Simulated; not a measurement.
Run report: CsCr3, geometry relaxation

- system: CsCr3 (Pm-3m, 4 atoms in the cell)
- method: DFT PBE, scalar-relativistic, plane waves, PAW, spin-polarised

The structure was made by swapping elements on the sites of another compound; it need not be a known phase. It belongs to a series of runs on one base structure; here: Cu3Au (L1_2) type (Pm-3m, No. 221). Figures and captions count atoms from 1; the log counts them from 0 in places.

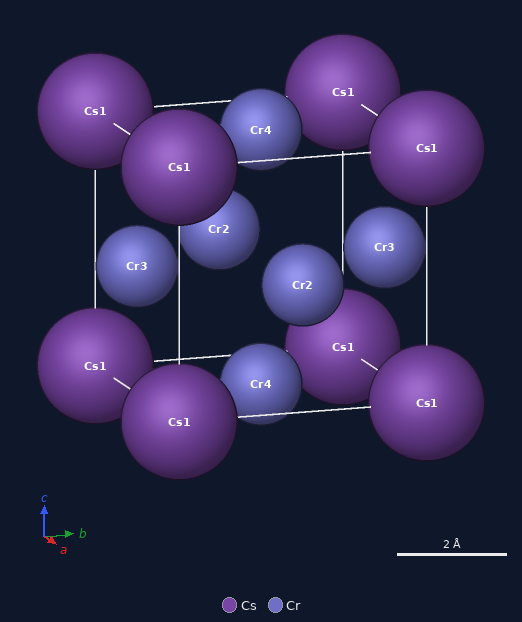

Fig. 1: The input geometry (spheres-only view of the cell of the calculation, seen slightly off an axis; atoms are numbered from 1 in the order of the input).

### Summary

```tsv
quantity	value
outcome	converged
space group (tolerance 0.01 Å)	Pm-3m (221)
electrons treated	51
free energy	−15796.3245 eV
Fermi energy	8.412 eV
gap on the k-point mesh	none (metallic)
net moment of the cell	14.40 μB
integrated absolute moment	14.40 μB
pressure	0.03 GPa
final volume	110.95 Å³
largest force (length of the vector) at the end	under 0.001 eV/Å
final cell	a = 4.805 Å, b = 4.805 Å, c = 4.805 Å, α = 90.00°, β = 90.00°, γ = 90.00°
hardware	1 thread of Intel Xeon @ 2.50GHz (Skylake/Cascade Lake), 192 GiB of memory available, shared host
wall time	1.9 min
peak memory	0.71 GiB
```

### Remarks

The electronic state found may not be the lowest one. The program warns: another magnetic order may lie lower.

### Input
```yaml
crystal:
  lattice:
    - [4.8052432846, 0.0, 0.0]
    - [0.0, 4.8052432846, 0.0]
    - [0.0, 0.0, 4.8052432846]
  atoms:
    - { symbol: Cs, position: [0.0, 0.0, 0.0], spin: 0.2 }
    - { symbol: Cr, position: [0.0, 0.5, 0.5], spin: 4.82 }
    - { symbol: Cr, position: [0.5, 0.0, 0.5], spin: 4.82 }
    - { symbol: Cr, position: [0.5, 0.5, 0.0], spin: 4.82 }
basis:
  ecutwfc: 420
kpoints:
  mp_grid: { grid: [10, 10, 10] }
hamiltonian:
  xc: pbe
scf:
  occupations: { method: gaussian, width: 0.1 }
output:
  forces: true
  stress: true
  eigenvalues: true
  populations: true
magnetization:
  spin_polarized: true
relax:
  adjacent_minimum: "off"
  f_tol: 0.01
  max_steps: 80
  cell: { stress_tol: 0.05 }
```

Command:
```bash
dft run input.yaml --threads 1 --pin off --max-ram 2560MiB --backend cpu --events-out ev --progress --plain --runs-dir out
```

### What the program printed
```
Engine: dft, x86_64-unknown-linux-gnu
Pseudopotentials: kind: paw
Pseudopotential: Cs, paw, valence charge 9, recommended cutoff 420 eV (normal), Cs.paw
Pseudopotential: Cr, paw, valence charge 14, recommended cutoff 420 eV (normal), Cr.paw
Functional definition: PBE
  parameter kappa = 0.804
  parameter beta = 0.06672455060314922
  exchange = pbe_x(kappa = kappa, mu = beta*pi^2/3)
  correlation = pbe_c(beta = beta)
Crystal: 4 atoms, lattice volume = 110.955 Å³
Basis set: ecut = 420 eV, 2109 PW (Γ), exchange–correlation on 72×72×72 points (8 copies of the dense FFT grid, shifted against one another)
Bands: 40, of which v1, the nominal top of the filled ones, is band 26 counted from 1 (25 counted from 0)
Symmetry: 48 space group operations
Space group: Pm-3m (ITA 221), of the structure as read, at distance tolerance 4.8e-5 Å
Magnetic group: BNS 221.92 (UNI 1594), of the structure as read, at distance tolerance 4.8e-5 Å
k-points: 56 of 1000
Non-local potential: Cs, projectors of the file, l = 0: 3, l = 1: 2, l = 2: 2, l = 3: 2
Non-local potential: Cr, projectors of the file, l = 0: 3, l = 1: 2, l = 2: 3, l = 3: 1
PAW form: soft (Blöchl's): semilocal exchange-correlation on the pseudo side does not see the compensation charge
PAW one-centre angular grid: Cs, 194 points (default); XC on 64 Gauss nodes
PAW one-centre angular grid: Cr, 590 points (default); XC on 64 Gauss nodes
Initial density: superposition of atomic densities (chi_scale 0.1, normalization cell, long waves kept (reshape's long-wave potential 0.00 eV rms))
Starting moments: Σ|m| = 14.66 μB on 4 of 4 sites
Initial wavefunctions: pseudopotential atomic-orbital guess
Functional: x = pbe(κ = 0.804, μ = 0.2195149727645171), c = pbe(β = 0.06672455060314922)
SCF iter   1: F=—  HF=-15796.880618 eV  |F-HF|=—  |Δ(HF+E_count)|=         —  Δρ=6.34e-2 (↑6.34e-2 ↓1.33e-2)  dr2=7.66e0  dr2_m=6.62e-1  M=14.095 μB ∫|m|=14.096 μB  β_m=0.30  ethr=3.10e-3  ⟨swp⟩=7.5  Hψ=19597  notcnv=0
Mixer restart at iter 1: flushing history
preconditioner: auto → Kerker (q_TF=auto, 2.397 Å⁻¹)  [metal: Δε(μ)=0.016 eV  Ē_g=6.682 eV  σ=0.100 eV  W_gap=0.09  n_scr=26 (ndim 8)  ℏωp=17.6 eV  f_vac=0.000  D(μ)=3.97/eV (n_scr^D=26)]
spin=Collinear: Kerker preconditioning applied to the charge; magnetization (m = ρ↑ − ρ↓) channel mixes plain (no charge-response kernel on spin).
SCF iter   2: F=—  HF=-15796.543197 eV  |F-HF|=—  |Δ(HF+E_count)|=   3.37e-1  Δρ=2.35e-2 (↑2.35e-2 ↓1.03e-2)  dr2=2.02e0  dr2_m=5.15e-2  M=14.287 μB ∫|m|=14.287 μB  β_m=0.40  ethr=3.10e-3  ⟨swp⟩=2.8  Hψ=8840  notcnv=0  defer=302
SCF iter   3: F=—  HF=-15796.383426 eV  |F-HF|=—  |Δ(HF+E_count)|=   1.60e-1  Δρ=8.22e-3 (↑8.22e-3 ↓7.06e-3)  dr2=2.81e-1  dr2_m=2.10e-2  M=14.380 μB ∫|m|=14.381 μB  β_m=0.70  ethr=3.10e-3  ⟨swp⟩=2.0  Hψ=6753  notcnv=0  defer=302
SCF iter   4: F=—  HF=-15796.306239 eV  |F-HF|=—  |Δ(HF+E_count)|=         —  Δρ=7.34e-3 (↑7.34e-3 ↓1.73e-3)  dr2=3.97e-2  dr2_m=1.55e-2  M=14.431 μB ∫|m|=14.431 μB  β_m=0.70  ethr=5.50e-4  ⟨swp⟩=2.3  Hψ=7282  notcnv=0  defer=301
Mixer restart at iter 4: flushing history
SCF iter   5: F=—  HF=-15796.324377 eV  |F-HF|=—  |Δ(HF+E_count)|=   1.81e-2  Δρ=9.48e-4 (↑9.48e-4 ↓6.81e-4)  dr2=1.58e-3  dr2_m=2.18e-4  M=14.400 μB ∫|m|=14.401 μB  β_m=0.69  ethr=7.79e-5  ⟨swp⟩=2.2  Hψ=8121  notcnv=0  defer=302
SCF iter   6: F=—  HF=-15796.323723 eV  |F-HF|=—  |Δ(HF+E_count)|=   6.54e-4  Δρ=1.59e-3 (↑1.59e-3 ↓4.45e-4)  dr2=3.16e-3  dr2_m=5.04e-4  M=14.410 μB ∫|m|=14.410 μB  β_m=0.72  ethr=3.09e-6  ⟨swp⟩=2.0  Hψ=8187  notcnv=0  defer=302
SCF iter   7: F=—  HF=-15796.324401 eV  |F-HF|=—  |Δ(HF+E_count)|=   6.78e-4  Δρ=4.82e-4 (↑4.82e-4 ↓1.85e-4)  dr2=1.48e-4  dr2_m=8.18e-5  M=14.401 μB ∫|m|=14.402 μB  β_m=0.86  ethr=3.09e-6  ⟨swp⟩=2.0  Hψ=7187  notcnv=0  defer=303
SCF iter   8: F=—  HF=-15796.324464 eV  |F-HF|=—  |Δ(HF+E_count)|=   6.30e-5  Δρ=5.76e-5 (↑5.36e-5 ↓5.76e-5)  dr2=1.56e-5  dr2_m=5.50e-7  M=14.404 μB ∫|m|=14.404 μB  β_m=0.93  ethr=2.90e-7  ⟨swp⟩=2.5  Hψ=6296  notcnv=0  defer=303
SCF iter   9: F=—  HF=-15796.324471 eV  |F-HF|=—  |Δ(HF+E_count)|=   7.04e-6  Δρ=9.91e-6 (↑7.28e-6 ↓9.91e-6)  dr2=6.25e-7  dr2_m=7.89e-9  M=14.405 μB ∫|m|=14.405 μB  β_m=0.96  ethr=3.06e-8  ⟨swp⟩=2.0  Hψ=5638  notcnv=0  defer=303
SCF iter  10: F=—  HF=-15796.324471 eV  |F-HF|=—  |Δ(HF+E_count)|=   1.31e-7  Δρ=4.21e-6 (↑4.21e-6 ↓2.47e-6)  dr2=8.00e-8  dr2_m=3.60e-9  M=14.405 μB ∫|m|=14.405 μB  β_m=0.98  ethr=1.23e-9  ⟨swp⟩=2.0  Hψ=5704  notcnv=0  defer=303
SCF iter  11: F=-15796.324471 eV  HF=-15796.324471 eV  |F-HF|=8.80e-9  |Δ(HF+E_count)|=  1.15e-10  Δρ=2.27e-6 (↑2.27e-6 ↓7.69e-7)  dr2=1.26e-8  dr2_m=1.21e-9  M=14.405 μB ∫|m|=14.405 μB  ethr=1.57e-10  ⟨swp⟩=8.5  Hψ=17454  notcnv=0
SCF 1 converged in 11 iterations: F = -15796.324471 eV  dr2 = 1.26e-8
  greatest PAW one-centre occupation: 1.000 electrons in one spin orbital (limit 2), on the Cr atom at site 1 (counted from 0), in its partial waves of l = 0
relax step   1: F+E_penalty+E_count = -15796.32447087 eV  Δ(F+E_penalty+E_count) = +0.000e0 eV  max|allowed force component| = 5.811e-29 eV/Å  Δτ_max = 0.0000 Å  P = +0.028 GPa  Ω = 110.955 Å³  (11 SCF iters, dr2 threshold 1.00e-7 eV, accepted)
Initial density: handed on by an earlier stage of this run
Starting moments: Σ|m| = 14.66 μB on 4 of 4 sites; this step starts from the density that it was given
Initial wavefunctions: pseudopotential atomic-orbital guess (no wavefunctions were taken with the density)
iter 1 solved again at ethr=2.76e-7 eV; its pass at ethr=3.10e-3 eV (dr2=1.41e-4 eV) is discarded
SCF iter   1: F=—  HF=-15796.324472 eV  |F-HF|=—  |Δ(HF+E_count)|=         —  Δρ=1.24e-6 (↑1.24e-6 ↓8.13e-7)  dr2=6.84e-9  dr2_m=3.78e-10  M=14.405 μB ∫|m|=14.405 μB  β_m=0.65  ethr=2.76e-7  ⟨swp⟩=2.9  Hψ=29494  notcnv=0
eigensolver tolerance schedule: the retry pair's looser diagonalisation over-reported the residual by 20590.63 of it (diagonalisation noise at an unbounded share of the residual, at the tolerance the schedule requests for it); recorded, not acted on — ethr = c·dr2/N_el stays at c = 1.0e-1
preconditioner: auto → Kerker (q_TF=auto, 1.891 Å⁻¹)  [metal: Δε(μ)=0.058 eV  Ē_g=6.308 eV  σ=0.100 eV  W_gap=0.31  n_scr=18 (ndim 8)  ℏωp=17.6 eV  f_vac=0.000  D(μ)=1.66/eV (n_scr^D=6)]
spin=Collinear: Kerker preconditioning applied to the charge; magnetization (m = ρ↑ − ρ↓) channel mixes plain (no charge-response kernel on spin).
SCF iter   2: F=—  HF=-15796.324471 eV  |F-HF|=—  |Δ(HF+E_count)|=   8.36e-7  Δρ=5.54e-7 (↑5.54e-7 ↓4.39e-7)  dr2=1.76e-9  dr2_m=5.15e-11  M=14.405 μB ∫|m|=14.405 μB  β_m=0.54  ethr=1.34e-11  ⟨swp⟩=3.1  Hψ=8286  notcnv=0
SCF iter   3: F=—  HF=-15796.324471 eV  |F-HF|=—  |Δ(HF+E_count)|=  7.28e-11  Δρ=2.98e-7 (↑2.98e-7 ↓2.36e-7)  dr2=6.44e-10  dr2_m=1.86e-11  M=14.405 μB ∫|m|=14.405 μB  β_m=0.60  ethr=3.45e-12  ⟨swp⟩=2.1  Hψ=5486  notcnv=0
SCF iter   4: F=—  HF=-15796.324471 eV  |F-HF|=—  |Δ(HF+E_count)|=  1.20e-10  Δρ=6.36e-8 (↑5.14e-8 ↓6.36e-8)  dr2=1.52e-11  dr2_m=5.66e-13  M=14.405 μB ∫|m|=14.405 μB  β_m=0.67  ethr=1.26e-12  ⟨swp⟩=2.0  Hψ=5655  notcnv=0
SCF iter   5: F=-15796.324471 eV  HF=-15796.324471 eV  |F-HF|=5.46e-12  |Δ(HF+E_count)|=    0.00e0  Δρ=3.40e-8 (↑3.40e-8 ↓3.29e-8)  dr2=1.90e-12  dr2_m=4.79e-13  M=14.405 μB ∫|m|=14.405 μB  ethr=1.00e-12  ⟨swp⟩=2.9  Hψ=12622  notcnv=0
SCF 2 converged in 5 iterations: F = -15796.324471 eV  dr2 = 1.90e-12
  greatest PAW one-centre occupation: 1.000 electrons in one spin orbital (limit 2), on the Cr atom at site 3 (counted from 0), in its partial waves of l = 0
relax step   2: F+E_penalty+E_count = -15796.32447088 eV  Δ(F+E_penalty+E_count) = -8.347e-9 eV  max|allowed force component| = 6.018e-29 eV/Å  Δτ_max = 0.0000 Å  P = +0.028 GPa  Ω = 110.955 Å³  stress off target by 2.84e-2 GPa  SCF on the basis re-selected at this cell (its energy is not comparable with the rows above)  (5 SCF iters)
```

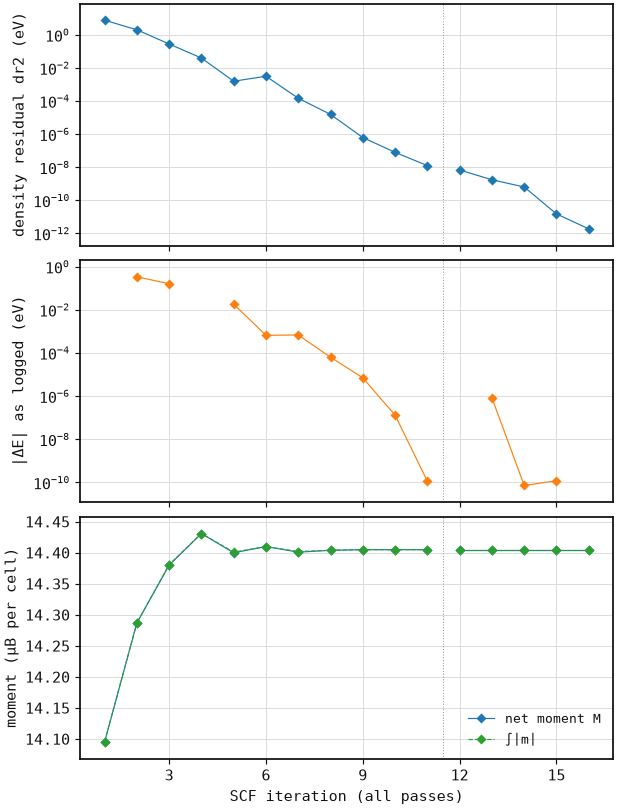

Fig. 2: Convergence of the self-consistent field: density residual dr2, size of the energy change and magnetic moment against the SCF iteration. The dotted lines part the SCF passes of the relaxation: geometry steps, rejected trials and re-solves on a re-selected basis. The passes take 11 and 5 iterations. The net moment goes from 14.1 to 14.4 μB per cell.

```
basis re-selected at this cell: Δ(F+E_penalty+E_count) = -8.347e-9 eV, ΔP = +0.000 GPa vs the last step (what re-selecting the basis moved, of the pressure what is left beyond the Pulay correction that the steps carried, after the strain that the cell walked since its last selection, with what the two solves' SCF thresholds leave and, on support functions, any second-order correction that the steps lacked; it is no measure of the basis error at this ecutwfc). This SCF's stress stands 2.84e-2 GPa from its target on what of the cell is left free (relax.cell.stress_tol is 5.00e-2 GPa) and its largest allowed force component is 6.02e-29 eV/Å (relax.f_tol is 1.00e-2 eV/Å): within both
WARN: an SCF from ferrimagnetic starting moments (0.20, -4.82, 4.82, 4.82 Bohr magnetons, atom by atom) was not made, by what the run has read of turns of its moments that order reads lower: the deck asks for what bars it, or types moments that do (magnetization.spin_polarized, in the input reference, names some of the keys), or the run goes by scf.lower_state_search: light, the default, which as a rule tries one only behind a close that has lost an order of both signs, or on which an open d or half-filled 4f shell of a PAW file has lost a moment that was set nearer to Hund's than to what is left; or, under a Hubbard U, one that names an f shell that the input leaves bare beside given moments, or a larger moment for a shell of low spin that is given one. standard, with a start from the atoms, tries one behind each close (in a relaxation, ahead of its steps or at their end). To set out from that order, type those moments (crystal.atoms[].spin; where shells were raised to Hund's moment, beside crystal.symmetry.detect: false) under scf.lower_state_search: light. The bands of the close that named these starting moments, or of the one ahead of a search that led to it (under cold or Methfessel-Paxton smearing those of the Gaussian ahead of it) read a cost of -630.65 meV for the turn to them, carried on from a small turn (-630.65 by the pairs of d shells alone)
SCF converged after 5 iterations
Magnetization: 14.4049 μB (32.7024 up, 18.2976 down)
Absolute magnetization: 14.4050 μB (∫|ρ↑−ρ↓|, with the PAW one-centre terms)
Spin contamination: 0.0554 ħ² per cell (⟨S²⟩ above its minimum at these occupations)
Per-site moments (μB) at R_I (Å): [(0.17489807799446425, 1.401600796114109), (4.373663881924768, 1.401600796114109), (4.373663881924773, 1.401600796114109), (4.373663881924768, 1.401600796114109)]
Free energy (F): -15796.324471 eV
Harris-Foulkes:  -15796.324471 eV  (|F-HF|=5.46e-12)
Internal energy: -15796.316193 eV  (E = F + TS)
E sigma→0 (E₀):  -15796.320332 eV
Entropy (-TS):   -0.008277 eV (-2.069 meV/atom)
Fermi energy:    8.412038 eV
--- Per-component energies (eV) ---
  E_band       = -867.913477
  E_kinetic    = 1166.651831
  E_local      = -6031.643440  (includes V_loc(G=0)·N_el)
  E_nonlocal   = 295.387998
  E_hartree    = 2560.378536
  E_xc         = -582.714311
  E_vxc        = -646.700741  (∫ρ·V_xc dr)
  E_paw        = -8674.062947  (= ΣΔE_a)
  E_vpaw       = -772.367408  (= ΣTr[D̂ρ^β])
  E_aug_tail   = 0.001206  (compensation charges beyond the density's cutoff)
  E_ewald      = -4530.315066
  E_smearing   = -0.008277  (= −TS)
  E_closure    = -0.000000  (closes the sum)
  Σ components = -15796.324471   (vs F -15796.324471, Δ=0.00e0)
--- Forces (eV/Å), atoms counted from 1 ---
  atom   1  Cs    -0.00000000     0.00000000     0.00000000
  atom   2  Cr     0.00000000    -0.00000000    -0.00000000
  atom   3  Cr     0.00000000    -0.00000000    -0.00000000
  atom   4  Cr     0.00000000     0.00000000     0.00000000
  max |Σ_I F_I| component: 8.38e-29 eV/Å
--- Stress (GPa, compression-positive) ---
        0.028397       0.000000       0.000000
        0.000000       0.028397       0.000000
        0.000000       0.000000       0.028397
  P = ⅓ Tr σ = 0.0284 GPa (0.284 kbar)
--- Band table (eV; the first three rows and the last of 112) ---
  k-point 0 ↑: bands = ["-63.9478", "-63.9439", "-63.9439", "-35.3686", "-35.3686", "-35.3686", "-35.3616", "-35.3616", "-35.3616", "-35.3052", "-35.3052", "-35.3052", "-13.6607", "-0.6503", "-0.6503", "-0.6503", "3.4589", "5.8698", "5.8698", "6.3983", "6.4267", "6.4267", "6.4267", "7.3888", "7.3888", "7.3888", "7.8744", "7.8744", "8.0870", "8.3041", "8.3041", "8.3041", "10.2906", "10.2906", "10.2906", "10.5684", "10.5684", "14.2056", "14.2056", "14.2056"]
  k-point 1 ↑: bands = ["-63.9477", "-63.9440", "-63.9439", "-35.3684", "-35.3684", "-35.3683", "-35.3617", "-35.3617", "-35.3616", "-35.3055", "-35.3053", "-35.3053", "-13.6586", "-0.7153", "-0.6505", "-0.6505", "3.5737", "5.9189", "5.9331", "6.4225", "6.4466", "6.4579", "6.4579", "7.3673", "7.4066", "7.4066", "7.8540", "7.8740", "8.0607", "8.2154", "8.2154", "8.3041", "9.5878", "10.3270", "10.3270", "10.5740", "11.1851", "13.6720", "13.6720", "13.7775"]
  k-point 2 ↑: bands = ["-63.9475", "-63.9443", "-63.9439", "-35.3677", "-35.3677", "-35.3676", "-35.3620", "-35.3620", "-35.3616", "-35.3063", "-35.3057", "-35.3057", "-13.6530", "-0.8738", "-0.6510", "-0.6510", "3.8864", "6.0596", "6.0765", "6.4961", "6.5039", "6.5497", "6.5497", "7.3056", "7.4554", "7.4554", "7.7958", "7.8644", "7.9885", "7.9952", "7.9952", "8.3043", "8.7627", "10.3604", "10.3604", "10.5924", "11.8352", "13.0168", "13.2935", "13.2935"]
  k-point 55 ↓: bands = ["-59.9023", "-59.9023", "-59.9023", "-31.3802", "-31.3802", "-31.3802", "-31.3554", "-31.3519", "-31.3519", "-31.3519", "-31.3136", "-31.3136", "-13.5110", "-0.7826", "-0.7826", "-0.7826", "7.4549", "7.4549", "7.4549", "8.6066", "9.7409", "10.5281", "10.5281", "10.5281", "10.8704", "10.8704", "10.8704", "11.0860", "11.0860", "11.5786", "11.5786", "11.5786", "11.8640", "11.8640", "11.8640", "12.6534", "12.6534", "12.6534", "15.9538", "15.9538"]
--- Relaxed structure (1 steps of the walk, 1 accepted, 1 SCFs on fresh bases) ---
  F+E_penalty+E_count = -15796.32447088 eV   max|allowed force component| = 6.018e-29 eV/Å   (the final SCF, on the basis selected at the relaxed cell)
  cell:  # Å, volume = 110.9548 Å³
    - [4.8052432846, 0.0, 0.0]
    - [0.0, 4.8052432846, 0.0]
    - [0.0, 0.0, 4.8052432846]
  atoms:
    - { symbol: Cs, position: [0.0, 0.0, 0.0] }
    - { symbol: Cr, position: [0.0, 0.5, 0.5] }
    - { symbol: Cr, position: [0.5, 0.0, 0.5] }
    - { symbol: Cr, position: [0.5, 0.5, 0.0] }
--- Löwdin populations: 4 sites ---
  site symbol       q [e]    m [muB]
     0     Cs      8.5840     0.1869
     1     Cr     13.9606     4.6646
     2     Cr     13.9606     4.6646
     3     Cr     13.9606     4.6646
  spilling = 0.010475 (of n_electrons = 51.000000)
```

### File populations.tsv
```
# site	symbol	l	j	q_up	q_dn
# orbitals = lowdin
# n_electrons = 51.000000
# spilling = 0.010475
0	Cs	0_5S	-	0.966844	0.951738
0	Cs	0_6S	-	0.452172	0.356537
0	Cs	1_5P	-	2.966424	2.890235
1	Cr	0_3S	-	0.997475	0.997445
1	Cr	0_4S	-	0.528199	0.463599
1	Cr	1_3P	-	2.999210	2.997860
1	Cr	2_3D	-	4.787745	0.189083
2	Cr	0_3S	-	0.997475	0.997445
2	Cr	0_4S	-	0.528199	0.463599
2	Cr	1_3P	-	2.999210	2.997860
2	Cr	2_3D	-	4.787745	0.189083
3	Cr	0_3S	-	0.997475	0.997445
3	Cr	0_4S	-	0.528199	0.463599
3	Cr	1_3P	-	2.999210	2.997860
3	Cr	2_3D	-	4.787745	0.189083
```

### Trajectory as extended XYZ (Å, eV, eV/Å), 2 frames, from step=1 to step=2
```
4
Lattice="4.8052 0.0000 0.0000 0.0000 4.8052 0.0000 0.0000 0.0000 4.8052" Properties=species:S:1:pos:R:3:forces:R:3 step=1 energy=-15796.32447 pressure_GPa=0.03
Cs    0.0000    0.0000    0.0000    0.0000   0.0000   0.0000
Cr    0.0000    2.4026    2.4026    0.0000   0.0000   0.0000
Cr    2.4026    0.0000    2.4026    0.0000   0.0000   0.0000
Cr    2.4026    2.4026    0.0000    0.0000   0.0000   0.0000
4
Lattice="4.8052 0.0000 0.0000 0.0000 4.8052 0.0000 0.0000 0.0000 4.8052" Properties=species:S:1:pos:R:3:forces:R:3 step=2 energy=-15796.32447 pressure_GPa=0.03
Cs    0.0000    0.0000    0.0000    0.0000   0.0000   0.0000
Cr    0.0000    2.4026    2.4026    0.0000   0.0000   0.0000
Cr    2.4026    0.0000    2.4026    0.0000   0.0000   0.0000
Cr    2.4026    2.4026    0.0000    0.0000   0.0000   0.0000
```

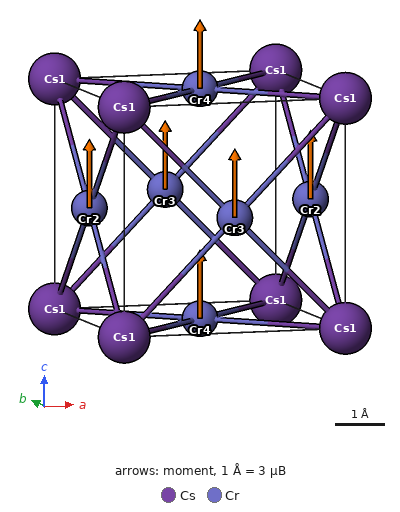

Fig. 3: Magnetic moments of the sites as orange arrows (ball-and-stick view of the cell of the calculation, seen slightly off an axis; atoms are numbered from 1 in the order of the input); small moments hardly show. The run is collinear, so the axis drawn is arbitrary. Site moments: all 3 Cr atoms (4.37 μB); Cs1 (0.17 μB). They are counted near the atoms and needn't add up to the moment of the cell.

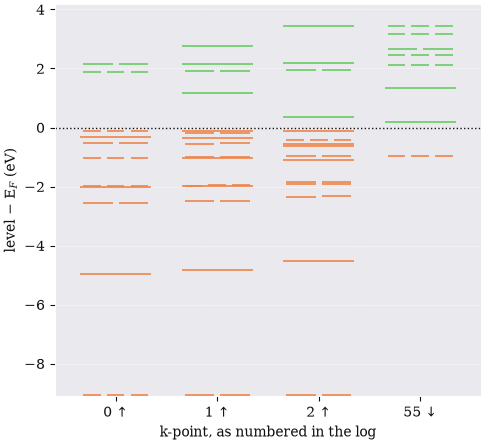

Fig. 4: Kohn–Sham levels near the Fermi level (dotted) at the few k-points that the log prints; levels within 0.02 eV of each other stand side by side. The system is metallic on the full mesh.
